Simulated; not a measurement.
# ZnH4SO2: geometry relaxation

The run: geometry relaxation of ZnH4SO2. Method and program: RKS BLYP-D4/def2-mTZVP.

The input holds or restrains some coordinates. It belongs to a series of runs on one base structure; here: pulled along the bonds that form and break, towards end A.

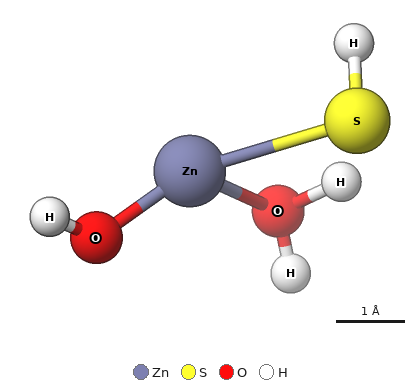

Figure 1. The structure as given in the input (ball-and-stick view, seen at a tilt). Sticks mark near contacts. Bond lengths as drawn: H–O 0.96 to 1.27 Å, H–S 1.32 Å, O–Zn 1.73 to 2.20 Å and S–Zn 2.65 Å.

### Input file
```yaml
crystal:
  periodic: [false, false, false]
  atoms:
    - { symbol: Zn, position_ang: [-0.0608, -0.2509, -0.8485] }
    - { symbol: S, position_ang: [1.8657, 0.6595, 0.7303] }
    - { symbol: O, position_ang: [-1.1889, 0.0544, -2.1257] }
    - { symbol: H, position_ang: [0.303, 0.2314, 1.5009] }
    - { symbol: O, position_ang: [-0.8037, -0.3236, 1.2183] }
    - { symbol: H, position_ang: [2.3444, -0.5354, 1.0404] }
    - { symbol: H, position_ang: [-0.9524, -0.0842, -3.042] }
    - { symbol: H, position_ang: [-1.5072, 0.2487, 1.5264] }
basis:
  gaussian: { orbitals: def2-mTZVP }
hamiltonian:
  xc: blyp
  dispersion: d4
relax:
  f_tol: 0.15
  max_steps: 25
  restrain:
    - { distance: [0, 4], at: 3.18, k: 30.0 }
    - { distance: [3, 1], at: 2.66, k: 30.0 }
    - { distance: [0, 1], at: 2.27, k: 30.0 }
    - { distance: [3, 4], at: 0.97, k: 30.0 }
output:
  orbitals: {}
```

Run on 2 threads of Arm Neoverse V1, 24 GiB of memory available, shared host.

Command:
```bash
dft run input.yaml --threads 2 --pin off --max-ram 3072MiB --backend cpu --events-out ev --progress --plain --runs-dir out
```

### What the program printed
```
The last accepted step is kept in [file] (removed where the run ends without a failure and the disk answers)
Engine: dft, aarch64-unknown-linux-gnu
Functional definition: BLYP
  parameter beta = 0.0042
  parameter a = 0.04918
  parameter b = 0.132
  parameter c = 0.2533
  parameter d = 0.349
  exchange = b88_x(beta = beta)
  correlation = lyp_c(a = a, b = b, c = c, d = d)
1084 factors; their error is unknown
mean field evaluation 1: about -63399.5920 eV, gradient 1.1e2 eV
mean field evaluation 2: about -63226.1912 eV, gradient 2.9e2 eV
mean field evaluation 4: about -63413.5424 eV, gradient 4.7e1 eV
mean field evaluation 8: about -63418.2028 eV, gradient 6.6e-1 eV
mean field evaluation 16: about -63418.1813 eV, gradient 4.4e-4 eV
mean field -63418.18130246 eV, -2330.5751764782 hartree, gradient 2.0e-5 eV, S^2 0.000000; 0 other end points of the search recorded, 0 dependent functions left out
the calculation of the forces begins
reference -63418.18164253 eV, -2330.5751889756 hartree; 33, 33 occupied and 82, 82 virtual orbitals, 1084 factors
relax step   1: F+E_penalty+E_count = -63418.48289108 eV  Δ(F+E_penalty+E_count) = +0.000e0 eV  max|allowed force component| = 2.915e0 eV/Å  E_restraint = 29.26248933 eV  max|allowed force component, restraints' pulls added| = 3.219e1 eV/Å  Δτ_max = 0.0000 Å  (31 SCF iters, accepted)
  distance Zn 0 - O 4 = 2.1975 Å
  distance H 3 - S 1 = 1.7942 Å
  distance Zn 0 - S 1 = 2.6520 Å
  distance H 3 - O 4 = 1.2699 Å
these checks for a lower state are left out or cut short: starts, cluster_reference, orbital_swaps, neighbouring_geometries, increment
1084 factors; their error is unknown
mean field -63418.63337923 eV, -2330.5917899931 hartree, gradient 1.7e-5 eV, S^2 0.000000; 0 other end points of the search recorded, 0 dependent functions left out
[... from here on the field's lines of each further geometry are left out, up to the last ...]
relax step   2: F+E_penalty+E_count = -63418.92331437 eV  Δ(F+E_penalty+E_count) = -4.404e-1 eV  max|allowed force component| = 3.397e0 eV/Å  E_restraint = 11.97503255 eV  max|allowed force component, restraints' pulls added| = 1.956e1 eV/Å  Δτ_max = 0.1991 Å  (35 SCF iters, accepted)
relax step   3: F+E_penalty+E_count = -63419.24817846 eV  Δ(F+E_penalty+E_count) = -3.249e-1 eV  max|allowed force component| = 1.415e0 eV/Å  E_restraint = 2.89020439 eV  max|allowed force component, restraints' pulls added| = 8.720e0 eV/Å  Δτ_max = 0.1950 Å  (37 SCF iters, accepted)
relax step   4: F+E_penalty+E_count = -63419.29459995 eV  Δ(F+E_penalty+E_count) = -4.642e-2 eV  max|allowed force component| = 2.467e0 eV/Å  E_restraint = 0.03096541 eV  max|allowed force component, restraints' pulls added| = 3.635e0 eV/Å  Δτ_max = 0.1907 Å  (38 SCF iters, accepted)
relax step   5: F+E_penalty+E_count = -63419.36322383 eV  Δ(F+E_penalty+E_count) = -6.862e-2 eV  max|allowed force component| = 1.297e0 eV/Å  E_restraint = 0.01156192 eV  max|allowed force component, restraints' pulls added| = 1.742e0 eV/Å  Δτ_max = 0.1999 Å  (32 SCF iters, accepted)
relax step   6: F+E_penalty+E_count = -63419.41459785 eV  Δ(F+E_penalty+E_count) = -5.137e-2 eV  max|allowed force component| = 8.330e-1 eV/Å  E_restraint = 0.01310160 eV  max|allowed force component, restraints' pulls added| = 1.203e0 eV/Å  Δτ_max = 0.1925 Å  (32 SCF iters, accepted)
relax step   7: F+E_penalty+E_count = -63419.44674447 eV  Δ(F+E_penalty+E_count) = -3.215e-2 eV  max|allowed force component| = 4.443e-1 eV/Å  E_restraint = 0.00676112 eV  max|allowed force component, restraints' pulls added| = 1.060e-1 eV/Å  Δτ_max = 0.2000 Å  (36 SCF iters, accepted)
relax step   8: F+E_penalty+E_count = -63419.42169671 eV  Δ(F+E_penalty+E_count) = +2.505e-2 eV  max|allowed force component| = 1.402e0 eV/Å  E_restraint = 0.00773868 eV  max|allowed force component, restraints' pulls added| = 1.402e0 eV/Å  Δτ_max = 0.1950 Å  (36 SCF iters, rejected (line search))
relax step   9: F+E_penalty+E_count = -63419.45558194 eV  Δ(F+E_penalty+E_count) = -8.837e-3 eV  max|allowed force component| = 5.476e-1 eV/Å  E_restraint = 0.00679631 eV  max|allowed force component, restraints' pulls added| = 3.714e-1 eV/Å  Δτ_max = 0.0956 Å  (31 SCF iters, accepted)
the calculation of the forces begins
reference -63419.19973052 eV, -2330.6126030190 hartree; 33, 33 occupied and 82, 82 virtual orbitals, 1084 factors
relax step  10: F+E_penalty+E_count = -63419.46265902 eV  Δ(F+E_penalty+E_count) = -7.077e-3 eV  max|allowed force component| = 4.719e-1 eV/Å  E_restraint = 0.00576491 eV  max|allowed force component, restraints' pulls added| = 4.555e-2 eV/Å  Δτ_max = 0.0894 Å  (31 SCF iters, accepted)
  distance Zn 0 - O 4 = 3.1724 Å
  distance H 3 - S 1 = 2.6607 Å
  distance Zn 0 - S 1 = 2.2537 Å
  distance H 3 - O 4 = 0.9778 Å
1084 factors; their error is unknown
mean field evaluation 96: about -63419.2163 eV, gradient 1.7e0 eV
```

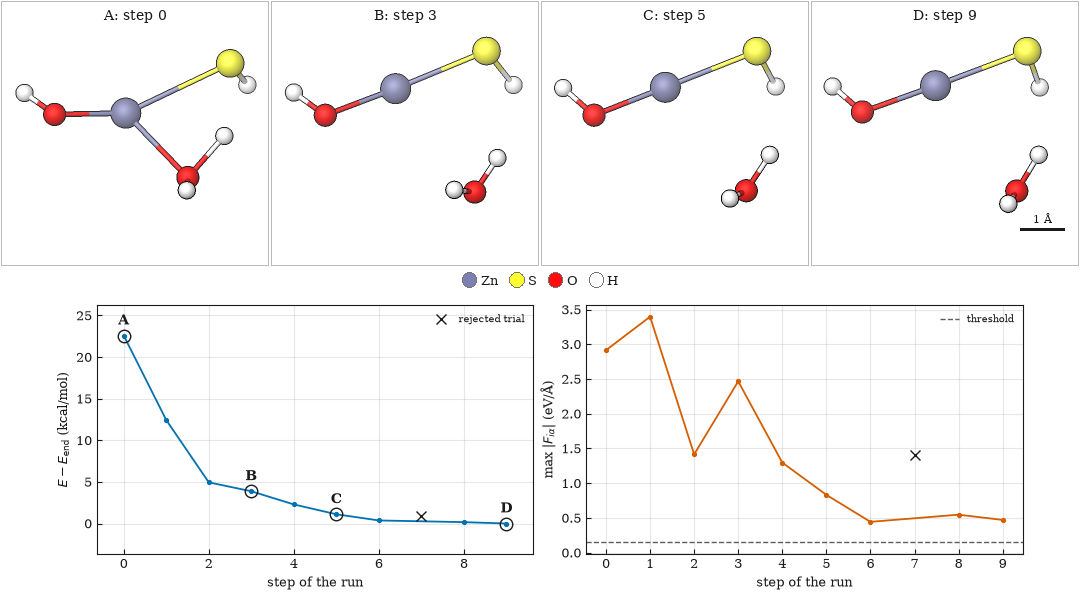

Figure 2. Frames of the restrained relaxation (ball-and-stick view, seen at a tilt) above the curves, on which the letters mark them (the first geometry is step 0 here and step 1 in the log).

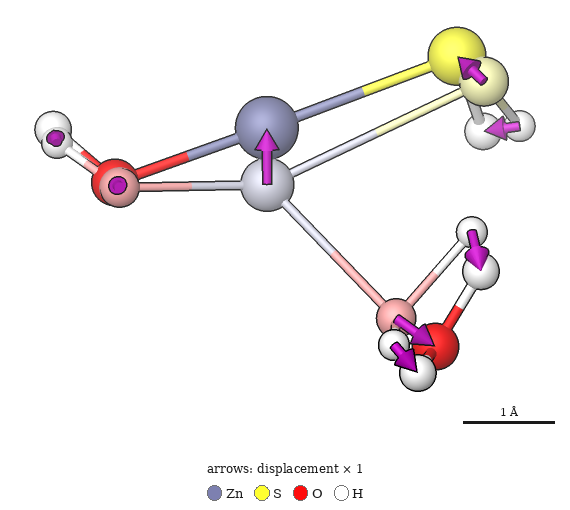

Figure 3. Start (faint) and end (solid) with the displacements as pink arrows, at true length (ball-and-stick view, seen at a tilt). The two geometries are laid on each other by the best rigid fit. Zn1 moves most after the best rigid fit: 0.63 Å. By element the largest moves are Zn 0.63 Å, O 0.55 Å, H 0.55 Å, S 0.45 Å. Distances before and after: Zn1–O5 2.197 → 3.172 Å, Zn1–S2 2.652 → 2.254 Å, H4–O5 1.270 → 0.978 Å, Zn1–O3 1.731 → 1.808 Å. New bonds form: H4–O5 (1.27 → 0.98 Å). Bonds break: Zn1–O5 (2.20 → 3.17 Å). Among the angles that change: S2–Zn1–O3 148.4° → 175.4°, Zn1–O3–H7 121.3° → 112.6°, H4–O5–H8 107.9° → 104.6°. After 9 geometry steps the energy has fallen by 22.6 kcal/mol. The largest force component goes from 2.9 to 0.47 eV/Å. The line search rejected the trial step at point 7 (counted from 0) and went back. (Atoms are counted from 1 in the order of the input.)

```
mean field -63419.19938540 eV, -2330.6125903361 hartree, gradient 2.1e-5 eV, S^2 0.000000; 1 other end points of the search recorded, 0 dependent functions left out
the calculation of the forces begins
reference -63419.19973052 eV, -2330.6126030190 hartree; 33, 33 occupied and 82, 82 virtual orbitals, 1084 factors
Total energy: -63419.46300414 eV, -2330.6222781460 hartree
Atom 0 at     0.343523     0.152315    -1.120316 Å, force     0.246878     0.079496     0.471935 eV/Å
Atom 1 at     2.013695     0.633157     0.314422 Å, force    -0.338365    -0.101868    -0.317996 eV/Å
Atom 2 at    -1.046246    -0.098059    -2.248917 Å, force    -0.000985    -0.008746    -0.002363 eV/Å
Atom 3 at    -0.125239     0.258725     1.852041 Å, force     0.149430     0.136687     0.030323 eV/Å
Atom 4 at    -0.886995    -0.347471     1.760720 Å, force    -0.101279    -0.105295    -0.228666 eV/Å
Atom 5 at     2.138941    -0.670517     0.708538 Å, force     0.014433    -0.006525    -0.000321 eV/Å
Atom 6 at    -0.767167    -0.143270    -3.184710 Å, force     0.023162     0.002833     0.025579 eV/Å
Atom 7 at    -1.670412     0.215019     1.918322 Å, force     0.006726     0.003419     0.021509 eV/Å
Dipole moment:     0.101608     0.122441    -0.114750 e Å
```

### Trajectory as extended XYZ (Å, eV, eV/Å), 10 frames, from step=1 to step=10
```
8
Properties=species:S:1:pos:R:3:forces:R:3 step=1 energy=-63418.48289
Zn   -0.0608   -0.2509   -0.8485    1.6431   0.4991   2.9146
S     1.8657    0.6595    0.7303   -0.9483   0.4914  -0.8666
O    -1.1889    0.0544   -2.1257   -1.5914   0.2775  -0.7496
H     0.3030    0.2314    1.5009   -1.7249  -0.8004  -0.6837
O    -0.8037   -0.3236    1.2183    2.6286  -0.0367  -0.2182
H     2.3444   -0.5354    1.0404    0.4645  -0.9780   0.2458
H    -0.9524   -0.0842   -3.0420    0.3343  -0.1398  -0.8358
H    -1.5072    0.2487    1.5264   -0.8059   0.6868   0.1936
8
Properties=species:S:1:pos:R:3:forces:R:3 step=2 energy=-63418.92331
Zn    0.0957   -0.1992   -0.9537    1.7244   0.6470   2.2839
S     1.9403    0.6642    0.5806   -0.9016  -0.2070  -1.0172
O    -1.1879    0.0512   -2.1305   -1.1323   0.0734  -0.1169
H     0.1249    0.1802    1.5736   -2.4018  -0.9653  -0.3686
O    -0.8290   -0.3460    1.4019    3.3967  -0.2741  -0.3876
H     2.3474   -0.5389    1.0409    0.1424  -0.3838   0.0569
H    -0.9572   -0.0828   -3.0526    0.2295  -0.1163  -0.7584
H    -1.5341    0.2712    1.5399   -1.0572   1.2261   0.3078
8
Properties=species:S:1:pos:R:3:forces:R:3 step=3 energy=-63419.24818
Zn    0.2520   -0.1395   -1.0537    0.9254   0.6585   1.4154
S     1.9865    0.6551    0.4362   -0.6002  -0.7019  -0.6923
O    -1.1902    0.0469   -2.1253   -0.1313  -0.1370   0.1935
H    -0.0273    0.1333    1.6593    0.3941   0.3861   0.1194
O    -0.8565   -0.3686    1.5615    0.1699  -0.9881  -0.3848
H     2.3451   -0.5369    1.0387   -0.1543   0.2133  -0.2734
H    -0.9583   -0.0841   -3.0573    0.0211  -0.0484  -0.4188
H    -1.5512    0.2937    1.5408   -0.6246   0.6175   0.0409
8
Properties=species:S:1:pos:R:3:forces:R:3 step=4 energy=-63419.29460
Zn    0.3837   -0.0218   -1.1256   -0.2413   0.2262   0.5120
S     2.0064    0.6404    0.2946    0.0245  -0.4958  -0.0018
O    -1.1650    0.0065   -2.1160    0.5958  -0.1355   0.1658
H    -0.1035    0.0867    1.8251    1.9388   1.2105   0.2557
O    -0.9058   -0.3896    1.7261   -2.4666  -0.5386  -0.6768
H     2.2940   -0.5442    0.9702   -0.2420   0.3706  -0.4502
H    -0.9399   -0.0929   -3.0624   -0.1227  -0.0070  -0.0678
H    -1.5697    0.3148    1.4882    0.5134  -0.6303   0.2630
8
Properties=species:S:1:pos:R:3:forces:R:3 step=5 energy=-63419.36322
Zn    0.4161   -0.0284   -1.0755    0.1019   0.5122   0.4582
S     2.0553    0.6935    0.2920   -0.3099  -1.0393  -0.0631
O    -1.0885   -0.0617   -2.0822    0.1337  -0.1524  -0.2364
H    -0.1274    0.1496    1.7165    0.7396   0.6367   0.0729
O    -0.9335   -0.3754    1.7595   -1.2967  -0.0084  -0.3317
H     2.2186   -0.6025    0.7945    0.0627   0.6348  -0.1646
H    -0.8727   -0.0624   -3.0394   -0.0929  -0.0273   0.1399
H    -1.6679    0.2872    1.6347    0.6617  -0.5562   0.1247
8
Properties=species:S:1:pos:R:3:forces:R:3 step=6 energy=-63419.41460
Zn    0.3823    0.0312   -1.1356    0.1540   0.2305   0.6656
S     2.0106    0.6407    0.3088   -0.1608  -0.6146  -0.1688
O    -1.0947   -0.1155   -2.1751    0.1962  -0.0391  -0.2606
H    -0.1148    0.2577    1.8752   -0.3194  -0.2730  -0.1032
O    -0.8730   -0.3688    1.7426   -0.3392   0.8330  -0.1740
H     2.2204   -0.6368    0.8191   -0.1093   0.4529  -0.2430
H    -0.8644   -0.0435   -3.1278   -0.0970  -0.0412   0.2056
H    -1.6662    0.2349    1.6928    0.6757  -0.5485   0.0784
8
Properties=species:S:1:pos:R:3:forces:R:3 step=7 energy=-63419.44674
Zn    0.3332    0.2156   -1.0813    0.3684  -0.0187   0.4443
S     2.0617    0.6164    0.3053   -0.4045   0.0094  -0.3205
O    -1.0681   -0.0214   -2.1952   -0.0230   0.0138   0.0048
H    -0.1358    0.2969    1.7697    0.1819   0.1315   0.0965
O    -0.8518   -0.3686    1.8027   -0.1597  -0.0250  -0.2701
H     2.1045   -0.6832    0.7204    0.0090  -0.0650   0.0240
H    -0.7691   -0.2178   -3.1046   -0.0146   0.0057  -0.0268
H    -1.6745    0.1618    1.7832    0.0424  -0.0518   0.0479
8
Properties=species:S:1:pos:R:3:forces:R:3 step=8 energy=-63419.42170 accepted=F
Zn    0.3667    0.0722   -1.1304    0.2318   0.1601   0.6447
S     2.0167    0.6307    0.3046   -0.2662  -0.2519  -0.2933
O    -1.0785   -0.1523   -2.1941    0.4257   0.1341  -1.4016
H    -0.1226    0.2764    1.8518   -0.0015  -0.1011  -0.0250
O    -0.8668   -0.3609    1.7565   -0.2722   0.4518  -0.1611
H     2.1665   -0.6479    0.7844   -0.0237   0.1182  -0.0800
H    -0.8169   -0.0385   -3.1647   -0.4019  -0.1810   1.3129
H    -1.6650    0.2202    1.7920    0.3081  -0.3302   0.0035
8
Properties=species:S:1:pos:R:3:forces:R:3 step=9 energy=-63419.45558
Zn    0.3448    0.1561   -1.1165    0.2670   0.0373   0.5476
S     2.0306    0.6227    0.3038   -0.3253   0.0063  -0.3365
O    -1.0713   -0.0896   -2.2133    0.1626  -0.0124  -0.3714
H    -0.1245    0.2740    1.8282    0.2065   0.0681   0.0340
O    -0.8621   -0.3663    1.7685   -0.2466   0.1436  -0.2118
H     2.1228   -0.6624    0.7527   -0.0048  -0.0812  -0.0018
H    -0.7800   -0.1366   -3.1537   -0.1458   0.0106   0.3245
H    -1.6602    0.2020    1.8304    0.0865  -0.1723   0.0155
8
Properties=species:S:1:pos:R:3:forces:R:3 step=10 energy=-63419.46266
Zn    0.3435    0.1523   -1.1203    0.2469   0.0795   0.4719
S     2.0137    0.6332    0.3144   -0.3384  -0.1019  -0.3180
O    -1.0462   -0.0981   -2.2489   -0.0010  -0.0087  -0.0024
H    -0.1252    0.2587    1.8520    0.1494   0.1367   0.0303
O    -0.8870   -0.3475    1.7607   -0.1013  -0.1053  -0.2287
H     2.1389   -0.6705    0.7085    0.0144  -0.0065  -0.0003
H    -0.7672   -0.1433   -3.1847    0.0232   0.0028   0.0256
H    -1.6704    0.2150    1.9183    0.0067   0.0034   0.0215
```

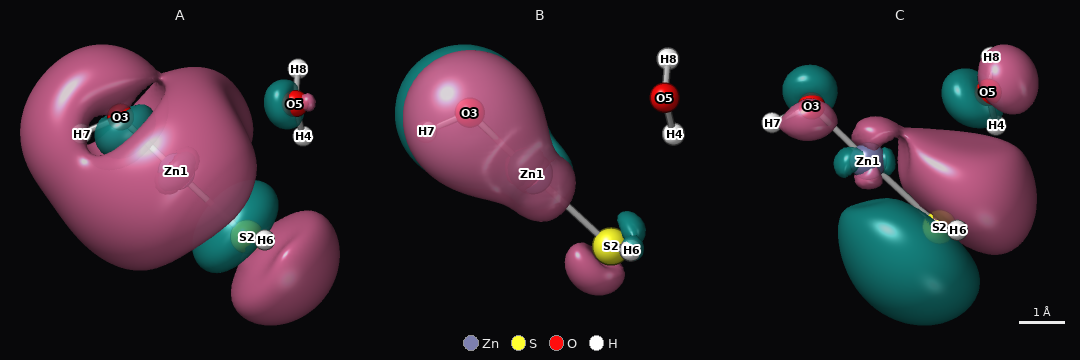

Figure 4. Three frontier orbitals at ±0.05 Å⁻³ᐟ² (teal and pink are the two phases). B is the HOMO−1 (−6.45 eV). C is the HOMO (−6.08 eV). A is the LUMO (−2.06 eV). By Hirshfeld shares it lies mainly on Zn1 (50 %), S2 (25 %) and O3 (15 %). The HOMO–LUMO gap is 4.02 eV between the orbital energies.

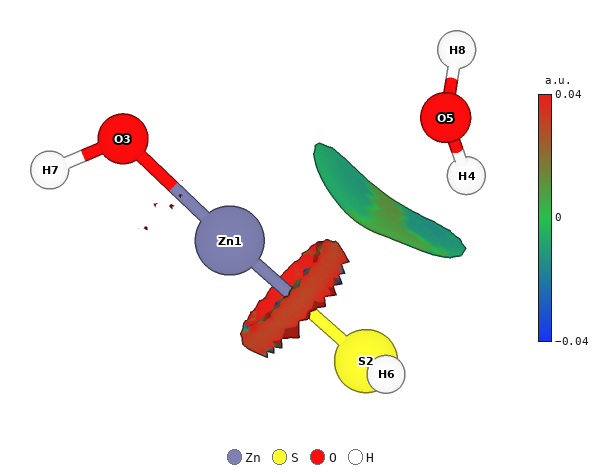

Figure 5. Non-covalent interaction (NCI) plot: the surface where the reduced density gradient is 0.6, for densities under 0.05 a.u., coloured by sign(λ₂)ρ; seen face on.

### Results in brief

| quantity | value |
| --- | --- |
| outcome | converged under the restraints of the input |
| total energy | −63419.4630 eV |
| mean-field energy | −63419.1997 eV |
| largest force (length of the vector) at the end, held atoms and coordinates included | 0.539 eV/Å |
| wall time | 25 s (CPU time 48 s) |
| peak memory | 0.16 GiB |
